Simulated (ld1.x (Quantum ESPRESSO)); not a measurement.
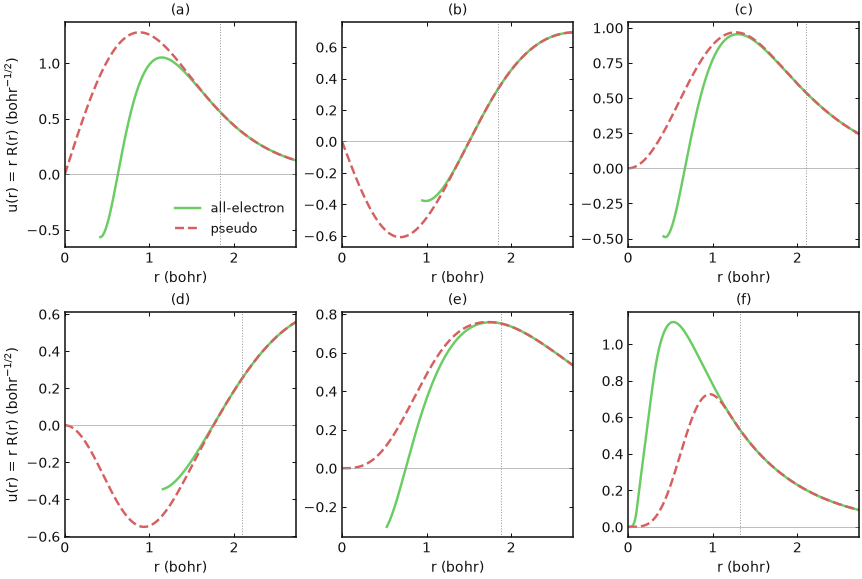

All-electron valence functions (solid) with their pseudo partners (dashed). Dotted lines mark the matching radii. The all-electron curves start outside the innermost oscillations, which aren't drawn.

ld1.x (Quantum ESPRESSO) 7.5, LDA (PZ), scalar-relativistic. The levels are (a) -78.57 eV, (b) -23.09 eV, (c) -53.87 eV, (d) -17.28 eV, (e) -25.07 eV, (f) -35.03 eV.

Q: Which element and which shells are these?

A: Dysprosium (Dy), core [Kr] 4d10, valence 4f9 5s2 5p6 5d0 6s0 6p0 (charge +3): (a) 5s, (b) 6s, (c) 5p, (d) 6p, (e) 5d, (f) 4f.

Q: Are the pseudo-waves norm-conserving?

A: No. It is a PAW set: the norm inside the radius is free, and the augmentation charge carries the difference.

Timing: the calculation behind this needed 2.7 s (wall time) on one thread (processor not recorded).
